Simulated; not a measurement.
**Geometry relaxation, with input and output: C$_{2}$H$_{8}$BrIn (part 1 of 2)**

- system: C$_{2}$H$_{8}$BrIn
- method: RKS PBE-D4/def2-SVP

The input holds or restrains some coordinates. It belongs to a series of runs on one base structure; here: pulled along the bonds that form and break, towards end B.

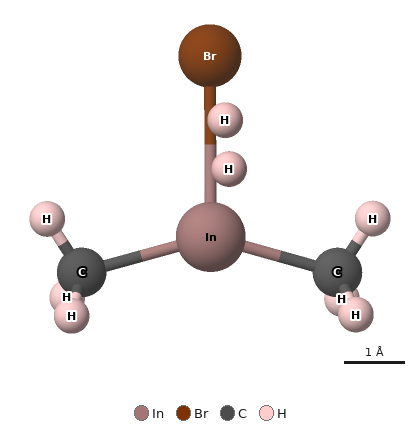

Fig. 1: The input geometry (ball-and-stick view, seen at a tilt). Sticks mark near contacts. Bond lengths as drawn: Br–In 3.06 Å, C–H 1.09 Å and C–In 2.25 Å.

## Input
```yaml
crystal:
  periodic: [false, false, false]
  atoms:
    - { symbol: In, position_ang: [-0.0325, -0.1351, -0.0259] }
    - { symbol: Br, position_ang: [2.4495, 1.0001, -1.4068] }
    - { symbol: C, position_ang: [0.7036, -0.8686, 1.9719] }
    - { symbol: C, position_ang: [-1.5906, -0.2796, -1.6479] }
    - { symbol: H, position_ang: [1.1349, 1.9995, -0.2841] }
    - { symbol: H, position_ang: [0.3342, 2.1011, 0.2634] }
    - { symbol: H, position_ang: [1.6981, -0.4522, 2.1103] }
    - { symbol: H, position_ang: [0.0286, -0.5103, 2.7455] }
    - { symbol: H, position_ang: [0.7409, -1.9559, 1.9699] }
    - { symbol: H, position_ang: [-1.7001, -1.3244, -1.9336] }
    - { symbol: H, position_ang: [-2.5324, 0.1156, -1.2739] }
    - { symbol: H, position_ang: [-1.2343, 0.3098, -2.4888] }
basis:
  gaussian: { orbitals: def2-SVP }
hamiltonian:
  xc: pbe
  dispersion: d4
relax:
  f_tol: 0.15
  max_steps: 25
  restrain:
    - { distance: [0, 5], at: 1.73, k: 30.0 }
    - { distance: [4, 1], at: 1.51, k: 30.0 }
    - { distance: [0, 1], at: 3.92, k: 30.0 }
    - { distance: [4, 5], at: 1.92, k: 30.0 }
output:
  orbitals: {}
```

Hardware: 4 threads of Arm Neoverse N1, 16 GiB of memory available, shared host.

Launched with:
```bash
dft run input.yaml --threads 4 --pin off --max-ram 5120MiB --backend cpu --events-out ev --progress --plain --runs-dir out
```

## The program's output
```
The last accepted step is kept in [file] (removed where the run ends without a failure and the disk answers)
Engine: dft, aarch64-unknown-linux-gnu
Functional definition: PBE
  parameter kappa = 0.804
  parameter beta = 0.06672455060314922
  exchange = pbe_x(kappa = kappa, mu = beta*pi^2/3)
  correlation = pbe_c(beta = beta)
1441 factors; their error is unknown
mean field evaluation 1: about -77383.9342 eV, gradient 7.8e1 eV
mean field evaluation 2: about -77356.2597 eV, gradient 1.1e2 eV
mean field evaluation 4: about -77400.1323 eV, gradient 5.4e0 eV
mean field evaluation 8: about -77400.1514 eV, gradient 1.9e-1 eV
mean field evaluation 16: about -77400.1515 eV, gradient 3.9e-5 eV
mean field -77400.15148316 eV, -2844.4031032991 hartree, gradient 3.9e-5 eV, S^2 0.000000; 0 other end points of the search recorded, 0 dependent functions left out
the calculation of the forces begins
reference -77400.15153261 eV, -2844.4031051163 hartree; 38, 38 occupied and 88, 88 virtual orbitals, 1441 factors
relax step   1: F+E_penalty+E_count = -77400.39215604 eV  Δ(F+E_penalty+E_count) = +0.000e0 eV  max|allowed force component| = 1.430e0 eV/Å  E_restraint = 32.68035857 eV  max|allowed force component, restraints' pulls added| = 3.145e1 eV/Å  Δτ_max = 0.0000 Å  (27 SCF iters, accepted)
  distance In 0 - H 5 = 2.2845 Å
  distance H 4 - Br 1 = 1.9969 Å
  distance In 0 - Br 1 = 3.0587 Å
  distance H 4 - H 5 = 0.9753 Å
these checks for a lower state are left out or cut short: starts, cluster_reference, orbital_swaps, neighbouring_geometries, increment
1441 factors; their error is unknown
mean field -77399.67916368 eV, -2844.3857458783 hartree, gradient 1.8e-5 eV, S^2 0.000000; 0 other end points of the search recorded, 0 dependent functions left out
[... from here on the field's lines of each further geometry are left out, up to the last ...]
relax step   2: F+E_penalty+E_count = -77399.90545550 eV  Δ(F+E_penalty+E_count) = +4.867e-1 eV  max|allowed force component| = 1.045e0 eV/Å  E_restraint = 16.28774982 eV  max|allowed force component, restraints' pulls added| = 2.164e1 eV/Å  Δτ_max = 0.1949 Å  (35 SCF iters, accepted)
relax step   3: F+E_penalty+E_count = -77399.88394057 eV  Δ(F+E_penalty+E_count) = +2.151e-2 eV  max|allowed force component| = 1.320e0 eV/Å  E_restraint = 5.43979376 eV  max|allowed force component, restraints' pulls added| = 1.143e1 eV/Å  Δτ_max = 0.1997 Å  (34 SCF iters, accepted)
relax step   4: F+E_penalty+E_count = -77399.95131077 eV  Δ(F+E_penalty+E_count) = -6.737e-2 eV  max|allowed force component| = 9.176e-1 eV/Å  E_restraint = 0.42343676 eV  max|allowed force component, restraints' pulls added| = 2.690e0 eV/Å  Δτ_max = 0.1945 Å  (33 SCF iters, accepted)
relax step   5: F+E_penalty+E_count = -77400.05744603 eV  Δ(F+E_penalty+E_count) = -1.061e-1 eV  max|allowed force component| = 6.709e-1 eV/Å  E_restraint = 0.01609769 eV  max|allowed force component, restraints' pulls added| = 5.531e-1 eV/Å  Δτ_max = 0.1948 Å  (28 SCF iters, accepted)
relax step   6: F+E_penalty+E_count = -77400.13687616 eV  Δ(F+E_penalty+E_count) = -7.943e-2 eV  max|allowed force component| = 7.255e-1 eV/Å  E_restraint = 0.00769720 eV  max|allowed force component, restraints' pulls added| = 2.533e-1 eV/Å  Δτ_max = 0.2000 Å  (28 SCF iters, accepted)
relax step   7: F+E_penalty+E_count = -77400.16911415 eV  Δ(F+E_penalty+E_count) = -3.224e-2 eV  max|allowed force component| = 6.348e-1 eV/Å  E_restraint = 0.00894937 eV  max|allowed force component, restraints' pulls added| = 2.093e-1 eV/Å  Δτ_max = 0.1950 Å  (29 SCF iters, accepted)
relax step   8: F+E_penalty+E_count = -77400.18386736 eV  Δ(F+E_penalty+E_count) = -1.475e-2 eV  max|allowed force component| = 5.812e-1 eV/Å  E_restraint = 0.01046694 eV  max|allowed force component, restraints' pulls added| = 1.839e-1 eV/Å  Δτ_max = 0.0914 Å  (27 SCF iters, accepted)
relax step   9: F+E_penalty+E_count = -77400.19141286 eV  Δ(F+E_penalty+E_count) = -7.545e-3 eV  max|allowed force component| = 5.642e-1 eV/Å  E_restraint = 0.01217738 eV  max|allowed force component, restraints' pulls added| = 1.554e-1 eV/Å  Δτ_max = 0.1344 Å  (26 SCF iters, accepted)
the calculation of the forces begins
reference -77399.99388734 eV, -2844.3973117596 hartree; 38, 38 occupied and 88, 88 virtual orbitals, 1441 factors
relax step  10: F+E_penalty+E_count = -77400.19225448 eV  Δ(F+E_penalty+E_count) = -8.416e-4 eV  max|allowed force component| = 5.833e-1 eV/Å  E_restraint = 0.01031397 eV  max|allowed force component, restraints' pulls added| = 1.033e-2 eV/Å  Δτ_max = 0.0250 Å  (28 SCF iters, accepted)
  distance In 0 - H 5 = 1.7441 Å
  distance H 4 - Br 1 = 1.4885 Å
  distance In 0 - Br 1 = 3.9168 Å
  distance H 4 - H 5 = 1.9160 Å
1441 factors; their error is unknown
mean field evaluation 96: about -77399.9938 eV, gradient 1.6e-1 eV
```

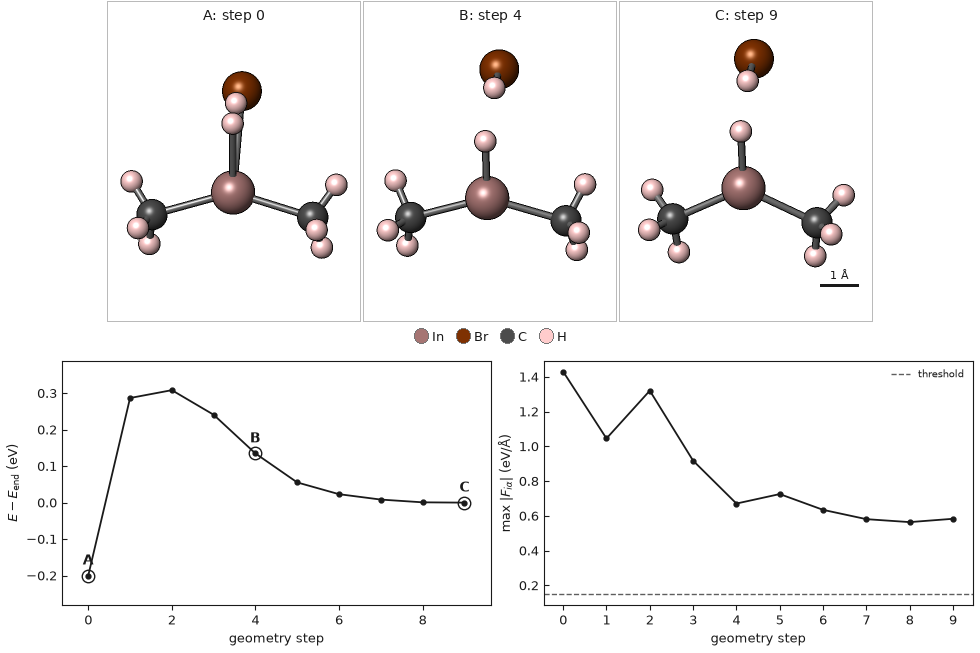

Fig. 2: Frames of the restrained relaxation (ball-and-stick view, seen on its broad side) above the curves, on which the letters mark them (the first geometry is step 0 here and step 1 in the log).

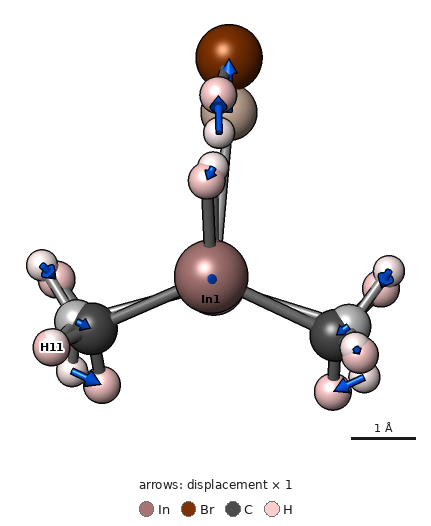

Fig. 3: Start (faint) and end (solid) with the displacements as blue arrows, at true length (ball-and-stick view, seen on its broad side). The two geometries are laid on each other by the best rigid fit. Br2 moves most after the best rigid fit: 0.87 Å. By element the largest moves are Br 0.87 Å, H 0.76 Å, In 0.57 Å, C 0.27 Å. Distances before and after: In1–Br2 3.059 → 3.917 Å, In1–H6 2.284 → 1.744 Å, Br2–H5 1.997 → 1.488 Å, In1–C3 2.252 → 2.181 Å. New bonds form: Br2–H5 (2.00 → 1.49 Å), In1–H6 (2.28 → 1.74 Å). Among the angles that change: C3–In1–C4 147.5° → 125.7°, C3–In1–H6 98.9° → 117.1°, C4–In1–H6 105.4° → 117.2°. Over 9 geometry steps the energy rises by 0.200 eV. Largest force component: 1.4 eV/Å at the start, 0.58 eV/Å at the end. (Atoms are counted from 1 in the order of the input.)

```
mean field -77399.99383714 eV, -2844.3973099149 hartree, gradient 2.2e-5 eV, S^2 0.000000; 1 other end points of the search recorded, 0 dependent functions left out
the calculation of the forces begins
reference -77399.99388734 eV, -2844.3973117596 hartree; 38, 38 occupied and 88, 88 virtual orbitals, 1441 factors
Total energy: -77400.19230467 eV, -2844.4046034620 hartree
Atom 0 at    -0.280595     0.306550     0.235167 Å, force    -0.007000    -0.383829    -0.060623 eV/Å
Atom 1 at     2.891927     1.729459    -1.568031 Å, force    -0.583298     0.146624     0.403257 eV/Å
Atom 2 at     0.495786    -0.934880     1.852206 Å, force    -0.004906     0.004141    -0.000564 eV/Å
Atom 3 at    -1.544238    -0.381605    -1.404188 Å, force    -0.003070     0.003091     0.003007 eV/Å
Atom 4 at     1.729758     2.157368    -0.742272 Å, force     0.394694    -0.196222    -0.289700 eV/Å
Atom 5 at     0.114781     2.004709     0.277272 Å, force     0.197290     0.427955    -0.053687 eV/Å
Atom 6 at     1.589383    -0.783250     1.945919 Å, force     0.001013     0.001340    -0.003228 eV/Å
Atom 7 at     0.025160    -0.628468     2.808479 Å, force     0.002037    -0.000269     0.000858 eV/Å
Atom 8 at     0.286895    -2.006645     1.673941 Å, force     0.001030    -0.002997     0.002732 eV/Å
Atom 9 at    -1.630054    -1.484692    -1.412367 Å, force    -0.001451    -0.000292    -0.001264 eV/Å
Atom 10 at    -2.556330     0.058942    -1.296804 Å, force     0.000310     0.000139    -0.002402 eV/Å
Atom 11 at    -1.122573    -0.037488    -2.369320 Å, force     0.003349     0.000319     0.001613 eV/Å
Dipole moment:    -0.298968    -0.143781     0.167470 e Å
```

## Trajectory as extended XYZ (Å, eV, eV/Å), 10 frames, from step=1 to step=10
```
12
Properties=species:S:1:pos:R:3:forces:R:3 step=1 energy=-77400.39216
In   -0.0325   -0.1351   -0.0259    0.6582   0.2628  -0.3331
Br    2.4495    1.0001   -1.4068   -0.5562  -0.5199   0.2601
C     0.7036   -0.8686    1.9719   -0.3684   0.4642  -1.1099
C    -1.5906   -0.2796   -1.6479    0.8850   0.1562   0.8869
H     1.1349    1.9995   -0.2841   -1.4300  -0.0826   0.8906
H     0.3342    2.1011    0.2634    0.9779  -0.1289  -0.6884
H     1.6981   -0.4522    2.1103    0.5703   0.2621   0.0211
H     0.0286   -0.5103    2.7455   -0.4413   0.2205   0.4190
H     0.7409   -1.9559    1.9699   -0.0203  -0.6157  -0.0824
H    -1.7001   -1.3244   -1.9336   -0.0106  -0.5936  -0.0905
H    -2.5324    0.1156   -1.2739   -0.5269   0.2233   0.2746
H    -1.2343    0.3098   -2.4888    0.2623   0.3516  -0.4481
12
Properties=species:S:1:pos:R:3:forces:R:3 step=2 energy=-77399.90546
In   -0.1403   -0.0901    0.0563    0.5140   0.7389  -0.2224
Br    2.5261    1.0945   -1.4348   -1.0454   0.2995   0.7906
C     0.7011   -0.8659    1.9666   -0.3651   0.1594  -0.8562
C    -1.5863   -0.2784   -1.6425    0.6705  -0.0350   0.7686
H     1.2851    1.9458   -0.3962   -0.5176  -0.7340   0.1233
H     0.2139    2.0114    0.3207    0.8743  -0.4973  -0.7445
H     1.7010   -0.4506    2.1099    0.3812   0.2480  -0.0515
H     0.0262   -0.5091    2.7478   -0.2880   0.1531   0.3846
H     0.7406   -1.9589    1.9689   -0.0269  -0.4090  -0.0460
H    -1.6997   -1.3273   -1.9335   -0.0074  -0.3896  -0.0357
H    -2.5352    0.1168   -1.2724   -0.4349   0.1750   0.1398
H    -1.2325    0.3118   -2.4907    0.2452   0.2911  -0.2505
```

Run time: the PBE-D4/def2-SVP relaxation behind this (12 atoms in its input) took 27 s of wall time on 4 threads of Arm Neoverse N1. The machine was shared, and the program was a development build.
